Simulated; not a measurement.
## P on Pt(100): change of the work function

Aim: the work function of Pt(100) at several coverages of P (hollow site), and the dipole that each adsorbate carries.

Program: an electronic-structure code. Level of theory: plane-wave DFT, PBE, built-in PAW. Results are calculated unless marked as measured.

### Step 1. Set-up

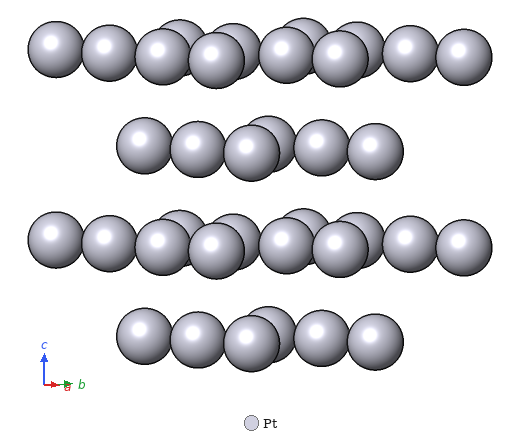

The starting structure, seen from the side, with the c axis up (platinum light grey). 3×2×1 cells are drawn. Some periodic images of atoms are drawn too.

The cell holds 4 atoms: 4 Pt. Its edges and angles: a = 2.772 Å, b = 2.772 Å, c = 23.880 Å, α = 90.0°, β = 90.0°, γ = 90.0°. Vacuum lies along c.

### Step 2. The clean slab

The bare slab comes first, as the zero from which every change is counted. The two lowest layers are held at bulk places and the upper ones relax. The dipole correction removes the false field that a one-sided slab makes across the periodic vacuum, so each face gets a flat vacuum level of its own.

Input file input.yaml:

```yaml
crystal:
  lattice:
    - [2.7718585823, 0.0, 0.0]
    - [0.0, 2.7718585823, 0.0]
    - [0.0, 0.0, 23.88]
  atoms:
    - { symbol: Pt, position: [0.5, 0.5, 0.3768844221] }
    - { symbol: Pt, position: [0.0, 0.0, 0.458961474] }
    - { symbol: Pt, position: [0.5, 0.5, 0.541038526] }
    - { symbol: Pt, position: [0.0, 0.0, 0.6231155779] }
kpoints:
  mp_grid: { grid: [12, 12, 1] }
hamiltonian:
  xc: pbe
scf:
  occupations: { method: fermi_dirac, width: 0.1 }
  convergence: { dr2_threshold: 1.0e-08 }
efield:
  axis: 3
  dipole_correction: true
  ramp_position: 0.97
  ramp_width: 0.06
relax:
  f_tol: 0.02
  max_steps: 60
  constraints: [{ sites: [0, 1] }]
output:
  write_potential: true
  write_density: true
  volumetric_format: npy
```

The run is started by

```bash
> dft run input.yaml --threads 4 --pin off --max-ram 16384MiB --backend cpu --events-out ev --progress --plain --runs-dir out
```

Numbers of over 12 decimals in the logs are rounded to 6 here.

The log of the run:

```text
Engine: dft, aarch64-unknown-linux-gnu
Pseudopotentials: kind: paw
Pseudopotential: Pt, paw, valence charge 18, recommended cutoff 420 eV (normal), Pt.paw
Functional definition: PBE
  parameter kappa = 0.804
  parameter beta = 0.066725
  exchange = pbe_x(kappa = kappa, mu = beta*pi^2/3)
  correlation = pbe_c(beta = beta)
Crystal: 4 atoms, lattice volume = 183.475 Å³
Basis set: ecut = 420 eV, 3659 PW (Γ), exchange–correlation on 40×40×320 points (8 copies of the dense FFT grid, shifted against one another)
Bands: 44, of which v1, the nominal top of the filled ones, is band 36 counted from 1 (35 counted from 0)
Symmetry: 8 space group operations
k-points: 28 of 144
Non-local potential: Pt, projectors of the file, l = 0: 3, l = 1: 2, l = 2: 2, l = 3: 1
PAW form: soft (Blöchl's): semilocal exchange-correlation on the pseudo side does not see the compensation charge
PAW one-centre angular grid: Pt, 590 points (default); XC on 64 Gauss nodes
Initial density: superposition of atomic densities (neutral atoms: chi_scale 0, normalization atom), corrected by the library's trained network
Initial wavefunctions: pseudopotential atomic-orbital guess
Functional: x = pbe(κ = 0.804, μ = 0.219515), c = pbe(β = 0.066725)
SCF iter   1: F=—  HF=-50090.468609 eV  |F-HF|=—  |Δ(HF+E_count)|=         —  Δρ=8.04e-3  dr2=7.30e-1  ethr=1.77e-3  p=0.000 e·Å  D=1.04e-13 V/Å  ΔV_dip=-0.00 eV  dr2_dipole=4.98e-7  V_vac-E_F(+/−)=5.19/5.19 eV  ⟨swp⟩=8.3  Hψ=5558  notcnv=0  defer=9
efield: sawtooth ramp at fractional position 0.9700 (set: `efield.ramp_position`, or a place that a band, a saddle search or an elastic batch's reference lends), width 0.0600; the density the first Hamiltonian is built on has a dipole p = 0.000 e·Å; the dipole correction subtracts the counter field D = 1.04e-13 V/Å, which shifts the + side's vacuum level by -0.00 eV against the − side's; the planar-averaged density in the ramp window peaks in size at 3.8e-6 e/Å³
preconditioner: auto → LDOS  [metal: Δε(μ)=0.022 eV  Ē_g=7.459 eV  σ=0.100 eV  W_gap=0.05  n_scr=36 (ndim 8)  ℏωp=17.3 eV  f_vac=0.607  D(μ)=6.87/eV (n_scr^D=54)  β→1.0]
SCF iter   2: F=—  HF=-50090.449355 eV  |F-HF|=—  |Δ(HF+E_count)|=   1.93e-2  Δρ=5.49e-3  dr2=9.54e-2  ethr=1.01e-3  p=0.000 e·Å  D=3.52e-5 V/Å  ΔV_dip=-0.00 eV  dr2_dipole=5.42e-7  V_vac-E_F(+/−)=5.66/5.67 eV  ⟨swp⟩=2.4  Hψ=1628  notcnv=0  defer=30
SCF iter   3: F=—  HF=-50090.441055 eV  |F-HF|=—  |Δ(HF+E_count)|=   8.30e-3  Δρ=1.95e-3  dr2=6.90e-2  ethr=1.33e-4  p=0.000 e·Å  D=4.87e-6 V/Å  ΔV_dip=-0.00 eV  dr2_dipole=4.18e-8  V_vac-E_F(+/−)=5.55/5.55 eV  ⟨swp⟩=2.0  Hψ=1911  notcnv=0  defer=30
SCF iter   4: F=—  HF=-50090.437309 eV  |F-HF|=—  |Δ(HF+E_count)|=   3.75e-3  Δρ=6.62e-4  dr2=1.10e-3  ethr=9.59e-5  p=0.000 e·Å  D=7.89e-7 V/Å  ΔV_dip=-0.00 eV  dr2_dipole=9.83e-10  V_vac-E_F(+/−)=5.66/5.66 eV  ⟨swp⟩=1.8  Hψ=1304  notcnv=0  defer=30
SCF iter   5: F=—  HF=-50090.437574 eV  |F-HF|=—  |Δ(HF+E_count)|=   2.65e-4  Δρ=2.48e-4  dr2=1.11e-4  ethr=1.52e-6  p=0.000 e·Å  D=8.19e-7 V/Å  ΔV_dip=-0.00 eV  dr2_dipole=2.05e-10  V_vac-E_F(+/−)=5.65/5.65 eV  ⟨swp⟩=2.8  Hψ=2122  notcnv=0  defer=30
SCF iter   6: F=—  HF=-50090.437595 eV  |F-HF|=—  |Δ(HF+E_count)|=   2.06e-5  Δρ=5.85e-5  dr2=1.53e-5  ethr=1.55e-7  p=-0.000 e·Å  D=-4.67e-8 V/Å  ΔV_dip=0.00 eV  dr2_dipole=3.46e-11  V_vac-E_F(+/−)=5.64/5.64 eV  ⟨swp⟩=2.1  Hψ=1826  notcnv=0  defer=30
SCF iter   7: F=—  HF=-50090.437619 eV  |F-HF|=—  |Δ(HF+E_count)|=   2.43e-5  Δρ=2.04e-5  dr2=1.14e-6  ethr=2.12e-8  p=-0.000 e·Å  D=-2.67e-7 V/Å  ΔV_dip=0.00 eV  dr2_dipole=3.82e-11  V_vac-E_F(+/−)=5.64/5.64 eV  ⟨swp⟩=2.3  Hψ=1864  notcnv=0  defer=30
SCF iter   8: F=—  HF=-50090.437617 eV  |F-HF|=—  |Δ(HF+E_count)|=   1.89e-6  Δρ=8.32e-6  dr2=3.11e-7  ethr=1.58e-9  p=0.000 e·Å  D=8.03e-9 V/Å  ΔV_dip=-0.00 eV  dr2_dipole=2.56e-13  V_vac-E_F(+/−)=5.64/5.64 eV  ⟨swp⟩=3.0  Hψ=2287  notcnv=0  defer=28
SCF iter   9: F=—  HF=-50090.437617 eV  |F-HF|=—  |Δ(HF+E_count)|=   1.58e-8  Δρ=1.89e-6  dr2=2.08e-8  ethr=4.31e-10  p=-0.000 e·Å  D=-4.39e-8 V/Å  ΔV_dip=0.00 eV  dr2_dipole=1.32e-12  V_vac-E_F(+/−)=5.64/5.64 eV  ⟨swp⟩=2.0  Hψ=1753  notcnv=0  defer=28
SCF iter  10: F=-50090.437617 eV  HF=-50090.437617 eV  |F-HF|=2.75e-9  |Δ(HF+E_count)|=   8.80e-9  Δρ=3.52e-7  dr2=3.02e-10  ethr=1.39e-11  p=-0.000 e·Å  D=-1.79e-8 V/Å  ΔV_dip=0.00 eV  dr2_dipole=1.19e-13  V_vac-E_F(+/−)=5.64/5.64 eV  ⟨swp⟩=10.2  Hψ=8697  notcnv=0
SCF 1 converged in 10 iterations: F = -50090.437617 eV  dr2 = 3.02e-10
  greatest PAW one-centre occupation: 1.000 electrons in one spin orbital (limit 2), on the Pt atom at site 2 (counted from 0), in its partial waves of l = 0
relax step   1: F+E_penalty+E_count = -50090.43761743 eV  Δ(F+E_penalty+E_count) = +0.000e0 eV  max|allowed force component| = 2.113e-1 eV/Å  Δτ_max = 0.0000 Å  (10 SCF iters, accepted)
Initial density: handed on by an earlier stage of this run
Initial wavefunctions: those handed on with the density
iter 1 solved again at ethr=1.68e-4 eV; its pass at ethr=3.10e-3 eV (dr2=1.21e-1 eV) is discarded
SCF iter   1: F=—  HF=-50090.448861 eV  |F-HF|=—  |Δ(HF+E_count)|=         —  Δρ=7.20e-3  dr2=1.44e-1  ethr=1.68e-4  p=0.000 e·Å  D=1.16e-7 V/Å  ΔV_dip=-0.00 eV  dr2_dipole=2.86e-2  V_vac-E_F(+/−)=5.68/5.68 eV  ⟨swp⟩=2.0  Hψ=4900  notcnv=0  defer=32
efield: sawtooth ramp at fractional position 0.9700 (set: `efield.ramp_position`, or a place that a band, a saddle search or an elastic batch's reference lends), width 0.0600; the density the first Hamiltonian is built on has a dipole p = 0.000 e·Å; the dipole correction subtracts the counter field D = 1.16e-7 V/Å, which shifts the + side's vacuum level by -0.00 eV against the − side's; the planar-averaged density in the ramp window peaks in size at 7.2e-7 e/Å³
eigensolver tolerance schedule calibrated: the retry pair's looser diagonalisation under-reported the residual by θ = 0.16 (0.12/decade); ethr = c·dr2/N_el runs at the constant in force after the calibration composes with the one it found (an armed cap, an earlier calibration), c = 6.5e-2
preconditioner: auto → LDOS  [metal: Δε(μ)=0.007 eV  Ē_g=7.403 eV  σ=0.100 eV  W_gap=0.02  n_scr=36 (ndim 8)  ℏωp=17.3 eV  f_vac=0.602  D(μ)=7.40/eV (n_scr^D=64)  β→1.0]
SCF iter   2: F=—  HF=-50090.446790 eV  |F-HF|=—  |Δ(HF+E_count)|=   2.07e-3  Δρ=3.16e-3  dr2=5.27e-2  ethr=1.30e-4  p=0.004 e·Å  D=4.28e-3 V/Å  ΔV_dip=-0.10 eV  dr2_dipole=1.12e-2  V_vac-E_F(+/−)=5.57/5.67 eV  ⟨swp⟩=2.0  Hψ=2079  notcnv=0  defer=32
[...]
SCF iter   4: F=—  HF=-50090.445358 eV  |F-HF|=—  |Δ(HF+E_count)|=   1.13e-3  Δρ=1.63e-4  dr2=6.22e-5  ethr=9.24e-6  p=-0.000 e·Å  D=-5.09e-5 V/Å  ΔV_dip=0.00 eV  dr2_dipole=3.74e-6  V_vac-E_F(+/−)=5.65/5.65 eV  ⟨swp⟩=2.0  Hψ=1819  notcnv=0  defer=33
SCF iter   5: F=—  HF=-50090.445347 eV  |F-HF|=—  |Δ(HF+E_count)|=   1.14e-5  Δρ=5.80e-5  dr2=2.88e-5  ethr=8.64e-8  p=-0.000 e·Å  D=-5.54e-5 V/Å  ΔV_dip=0.00 eV  dr2_dipole=1.59e-7  V_vac-E_F(+/−)=5.65/5.65 eV  ⟨swp⟩=3.0  Hψ=2355  notcnv=0  defer=33
SCF iter   6: F=—  HF=-50090.445350 eV  |F-HF|=—  |Δ(HF+E_count)|=   3.11e-6  Δρ=2.93e-5  dr2=1.00e-5  ethr=4.00e-8  p=-0.000 e·Å  D=-9.50e-5 V/Å  ΔV_dip=0.00 eV  dr2_dipole=4.97e-10  V_vac-E_F(+/−)=5.65/5.65 eV  ⟨swp⟩=1.0  Hψ=1199  notcnv=0  defer=33
SCF iter   7: F=—  HF=-50090.445343 eV  |F-HF|=—  |Δ(HF+E_count)|=   6.53e-6  Δρ=1.44e-5  dr2=1.38e-6  ethr=1.39e-8  p=-0.000 e·Å  D=-1.18e-4 V/Å  ΔV_dip=0.00 eV  dr2_dipole=5.10e-9  V_vac-E_F(+/−)=5.65/5.65 eV  ⟨swp⟩=1.1  Hψ=1219  notcnv=0  defer=33
SCF iter   8: F=—  HF=-50090.445344 eV  |F-HF|=—  |Δ(HF+E_count)|=   6.77e-7  Δρ=5.00e-6  dr2=9.92e-8  ethr=1.91e-9  p=-0.000 e·Å  D=-1.35e-4 V/Å  ΔV_dip=0.00 eV  dr2_dipole=3.42e-10  V_vac-E_F(+/−)=5.65/5.65 eV  ⟨swp⟩=2.0  Hψ=1449  notcnv=0  defer=33
SCF iter   9: F=—  HF=-50090.445344 eV  |F-HF|=—  |Δ(HF+E_count)|=   1.17e-7  Δρ=1.59e-6  dr2=1.06e-8  ethr=1.38e-10  p=-0.000 e·Å  D=-1.32e-4 V/Å  ΔV_dip=0.00 eV  dr2_dipole=1.56e-10  V_vac-E_F(+/−)=5.65/5.65 eV  ⟨swp⟩=2.1  Hψ=1693  notcnv=0  defer=33
SCF iter  10: F=-50090.445344 eV  HF=-50090.445344 eV  |F-HF|=4.93e-9  |Δ(HF+E_count)|=   2.56e-8  Δρ=6.75e-7  dr2=2.59e-9  ethr=1.39e-11  p=-0.000 e·Å  D=-1.31e-4 V/Å  ΔV_dip=0.00 eV  dr2_dipole=4.34e-11  V_vac-E_F(+/−)=5.65/5.65 eV  ⟨swp⟩=9.1  Hψ=7976  notcnv=0
SCF 3 converged in 10 iterations: F = -50090.445344 eV  dr2 = 2.59e-9
relax step   3: F+E_penalty+E_count = -50090.44534417 eV  Δ(F+E_penalty+E_count) = -7.708e-3 eV  max|allowed force component| = 2.648e-2 eV/Å  Δτ_max = 0.0673 Å  (10 SCF iters, accepted)
SCF iter   1: F=—  HF=-50090.445437 eV  |F-HF|=—  |Δ(HF+E_count)|=         —  Δρ=3.18e-4  dr2=1.94e-4  ethr=7.05e-6  p=-0.000 e·Å  D=-1.31e-4 V/Å  ΔV_dip=0.00 eV  dr2_dipole=2.64e-5  V_vac-E_F(+/−)=5.66/5.65 eV  ⟨swp⟩=2.1  Hψ=2394  notcnv=0  defer=32
efield: sawtooth ramp at fractional position 0.9700 (set: `efield.ramp_position`, or a place that a band, a saddle search or an elastic batch's reference lends), width 0.0600; the density the first Hamiltonian is built on has a dipole p = -0.000 e·Å; the dipole correction subtracts the counter field D = -1.31e-4 V/Å, which shifts the + side's vacuum level by +0.00 eV against the − side's; the planar-averaged density in the ramp window peaks in size at 4.8e-7 e/Å³
preconditioner: auto → LDOS  [metal: Δε(μ)=0.022 eV  Ē_g=7.459 eV  σ=0.100 eV  W_gap=0.06  n_scr=36 (ndim 8)  ℏωp=17.3 eV  f_vac=0.605  D(μ)=7.26/eV (n_scr^D=64)  β→1.0]
SCF iter   2: F=—  HF=-50090.445425 eV  |F-HF|=—  |Δ(HF+E_count)|=   1.19e-5  Δρ=1.34e-4  dr2=8.54e-5  ethr=2.70e-7  p=0.000 e·Å  D=5.04e-5 V/Å  ΔV_dip=-0.00 eV  dr2_dipole=1.99e-5  V_vac-E_F(+/−)=5.65/5.65 eV  ⟨swp⟩=2.9  Hψ=2553  notcnv=0  defer=32
SCF iter   3: F=—  HF=-50090.445416 eV  |F-HF|=—  |Δ(HF+E_count)|=   9.02e-6  Δρ=4.28e-5  dr2=1.09e-5  ethr=1.19e-7  p=-0.000 e·Å  D=-1.63e-4 V/Å  ΔV_dip=0.00 eV  dr2_dipole=2.88e-7  V_vac-E_F(+/−)=5.66/5.65 eV  ⟨swp⟩=2.0  Hψ=1825  notcnv=0  defer=32
SCF iter   4: F=—  HF=-50090.445411 eV  |F-HF|=—  |Δ(HF+E_count)|=   5.54e-6  Δρ=1.49e-5  dr2=5.94e-7  ethr=1.51e-8  p=-0.000 e·Å  D=-1.36e-4 V/Å  ΔV_dip=0.00 eV  dr2_dipole=3.80e-9  V_vac-E_F(+/−)=5.66/5.65 eV  ⟨swp⟩=2.0  Hψ=1747  notcnv=0  defer=32
SCF iter   5: F=—  HF=-50090.445412 eV  |F-HF|=—  |Δ(HF+E_count)|=   1.84e-6  Δρ=5.87e-6  dr2=3.03e-7  ethr=8.25e-10  p=-0.000 e·Å  D=-1.31e-4 V/Å  ΔV_dip=0.00 eV  dr2_dipole=1.47e-9  V_vac-E_F(+/−)=5.66/5.65 eV  ⟨swp⟩=2.9  Hψ=2117  notcnv=0  defer=32
SCF iter   6: F=—  HF=-50090.445412 eV  |F-HF|=—  |Δ(HF+E_count)|=   4.17e-8  Δρ=3.53e-6  dr2=1.11e-7  ethr=4.20e-10  p=-0.000 e·Å  D=-1.33e-4 V/Å  ΔV_dip=0.00 eV  dr2_dipole=7.73e-10  V_vac-E_F(+/−)=5.66/5.65 eV  ⟨swp⟩=1.1  Hψ=1201  notcnv=0  defer=32
SCF iter   7: F=-50090.445413 eV  HF=-50090.445413 eV  |F-HF|=8.53e-9  |Δ(HF+E_count)|=   3.68e-8  Δρ=1.34e-6  dr2=8.34e-9  ethr=1.39e-11  p=-0.000 e·Å  D=-1.32e-4 V/Å  ΔV_dip=0.00 eV  dr2_dipole=3.90e-12  V_vac-E_F(+/−)=5.66/5.65 eV  ⟨swp⟩=9.0  Hψ=8757  notcnv=0
SCF 4 converged in 7 iterations: F = -50090.445413 eV  dr2 = 8.34e-9
relax step   4: F+E_penalty+E_count = -50090.44541254 eV  Δ(F+E_penalty+E_count) = -6.837e-5 eV  max|allowed force component| = 8.249e-4 eV/Å  Δτ_max = 0.0046 Å  (7 SCF iters, accepted)
NSCF: frozen V_eff on 28 k-points
the band table was solved once a step of the walk had ended and its energy, with any forces and stress, was formed, with the checks that follow a solve (6532 applications of the Hamiltonian). They found nothing against the state; the energy, forces and stress were not computed again (output.eigenvalues in the input reference)
WARN: The output density's exchange-correlation potential varies sharply where the density is thin. Do not read a vacuum level from v_tot or v_xc, or from such a field of the output density. On a cell that repeats whose density bears no net charge and no dipole along the vacuum's axis use v_es (v_loc + v_h of the components); under efield.dipole_correction with no amplitude use v_es + v_field, which holds any externa [...]
SCF converged after 7 iterations
Free energy (F): -50090.445413 eV
Harris-Foulkes:  -50090.445413 eV  (|F-HF|=8.53e-9)
Internal energy: -50090.216692 eV  (E = F + TS)
E sigma→0 (E₀):  -50090.331052 eV
Entropy (-TS):   -0.228721 eV (-57.180 meV/atom)
Fermi energy:    3.855133 eV
Dipole field:    D = -0.000129 V/Å  (p = -0.000131 e·Å, saw-weighted, corrected)
Work function:   Φ+ = 5.6553 eV   Φ− = 5.6522 eV
Levels:          The Fermi level and band energies are counted from a zero that moves with the ramp; work functions are not
--- Per-component energies (eV) ---
  E_band       = -1889.403345
  E_kinetic    = 2546.711662
  E_local      = -116444.306202  (includes V_loc(G=0)·N_el)
  E_nonlocal   = 801.046174
  E_hartree    = 56784.297527
  E_xc         = -1043.845394
  E_vxc        = -1206.741734  (∫ρ·V_xc dr)
  E_paw        = -37816.425362  (= ΣΔE_a)
  E_vpaw       = -1154.697666  (= ΣTr[D̂ρ^β])
  E_aug_tail   = 0.000804  (compensation charges beyond the density's cutoff)
  E_efield     = 0.000000  (sawtooth field / dipole correction)
  E_vefield    = 0.000241  (∫n·V_field dr)
  E_ewald      = 45082.304099
  E_smearing   = -0.228721  (= −TS)
  E_closure    = -0.000000  (closes the sum)
  Σ components = -50090.445413   (vs F -50090.445413, Δ=0.00e0)
--- Forces (eV/Å), atoms counted from 1 ---
  atom   1  Pt    -0.00000000     0.00000000    -0.09145915
  atom   2  Pt     0.00000000     0.00000000     0.09063185
  atom   3  Pt     0.00000000     0.00000000     0.00002566
  atom   4  Pt     0.00000000     0.00000000     0.00082491
  max |Σ_I F_I| component: 2.33e-5 eV/Å
--- Band table (eV; the first three rows and the last of 28) ---
  k-point 0: bands = [... 32 lower, 3.1245, 3.2159, 3.2159, 3.8341, 4.0018, 4.1157, 4.1157, 4.1269, ... 4 higher]
  k-point 1: bands = [... 32 lower, 2.7441, 2.7810, 3.4747, 3.5937, 3.6566, 3.8896, 4.1778, 4.7078, ... 4 higher]
  k-point 2: bands = [... 32 lower, 2.4631, 2.4811, 3.4027, 3.4128, 3.4257, 3.8354, 4.1687, 5.6199, ... 4 higher]
  k-point 27: bands = [... 32 lower, 4.3781, 4.3925, 4.9579, 4.9788, 7.2040, 7.2040, 9.9928, 9.9928, ... 4 higher]
--- Relaxed structure (4 steps of the walk, 4 accepted, 0 SCFs on fresh bases) ---
  F+E_penalty+E_count = -50090.44541254 eV   max|allowed force component| = 8.249e-4 eV/Å
  atoms:
    - { symbol: Pt, position: [0.5, 0.5, 0.3768844221] }
    - { symbol: Pt, position: [0.0, 0.0, 0.458961474] }
    - { symbol: Pt, position: [0.5, 0.5, 0.542925] }
    - { symbol: Pt, position: [0, 0.0, 0.625565] }
```

Wall time 27 s (4 threads of Arm Neoverse V1, shared host); peak memory 0.54 GiB; 1.7 min of CPU time.

The steps of the relaxation:

| step | energy less that of the first step (eV) | largest force component (eV/Å) |
| --- | --- | --- |
| 1 | 0.0000 | 0.2113 |
| 2 | 0.0000 | 0.1645 |
| 3 | -0.0077 | 0.0265 |
| 4 | -0.0078 | 0.0008 |

The run keeps the 8 symmetry operations that it works with, so distortions that break them were not tested.

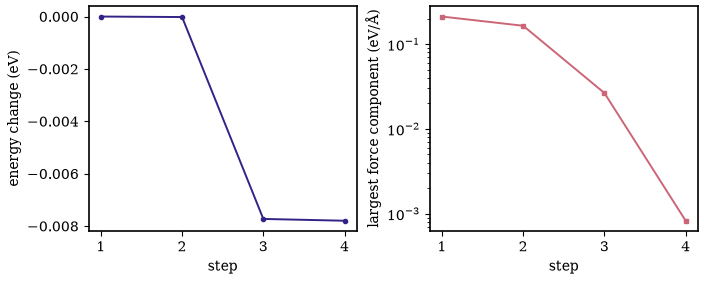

Energy and largest force along the relaxation.

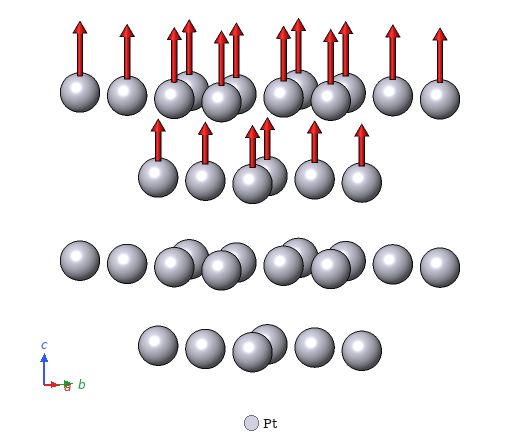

Displacements in the relaxation, exaggerated; the longest in the cell stands for 0.06 Å. 3×2×1 cells are drawn. Some periodic images of atoms are drawn too.

The atoms that moved most (Å):

| atom | dx | dy | dz | length |
| --- | --- | --- | --- | --- |
| Pt4 | 0.000 | 0.000 | 0.058 | 0.058 |
| Pt3 | 0.000 | 0.000 | 0.045 | 0.045 |

The relaxed structure:

```xyz
4
Lattice="2.7719 0.0000 0.0000 0.0000 2.7719 0.0000 0.0000 0.0000 23.8800" Properties=species:S:1:pos:R:3
Pt    1.3859    1.3859    9.0000
Pt    0.0000    0.0000   10.9600
Pt    1.3859    1.3859   12.9651
Pt    0.0000    0.0000   14.9385
```

This step gave:

```yaml
energy_at_zero_smearing: -50090.3311 eV
work_function_upper_face: 5.655 eV
dipole_along_the_normal: -1.31e-4 e·Å
```

Running mean over 1.96 Å of the planar mean; the ramp of the sawtooth is left out. The electron's electrostatic potential energy less the Fermi level by z:

| z (Å) | electron's electrostatic potential energy less the Fermi level (eV) |
| --- | --- |
| 3 | 5.65 |
| 4 | 5.65 |
| 5 | 5.65 |
| 6 | 5.61 |
| 7 | 4.96 |
| 8 | -3.03 |
| 9 | -11.3 |
| 10 | -12.0 |
| 11 | -12.1 |
| 12 | -11.7 |
| 13 | -12.1 |
| 14 | -11.8 |
| 15 | -11.1 |
| 16 | -2.23 |
| 17 | 5.07 |
| 18 | 5.62 |
| 19 | 5.65 |
| 20 | 5.66 |

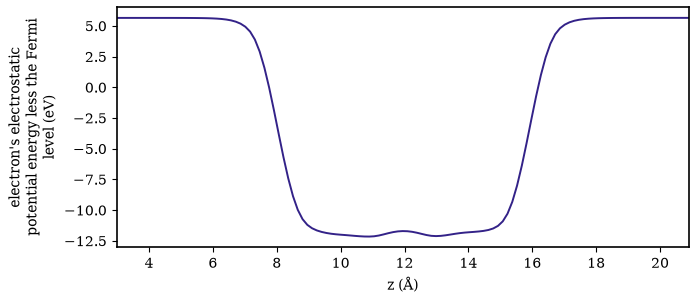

Electron's electrostatic potential energy less the Fermi level against z.

The relaxation took 4 steps and lowered the energy by 0.0078 eV; the largest force on the free atoms ends at 8.2e-4 eV/Å.

The work function of the upper face is 5.66 eV.

(Continued in part 2 of 4.)

[Logs are printed without paths, hosts, clocks, repeated set-up lines and the standing remarks that a program may print on its own settings, such as how far it seeks lower states.]

[Hosts, paths, dates, database ids (printed as entryN), source tags and the programs' standing remarks are cut or masked in the printed files.]

[Maps of the electrostatic potential energy from the program leave out the sawtooth potential of an applied field or a dipole correction, so their vacuum need not be flat; planar profiles and work functions include it.]
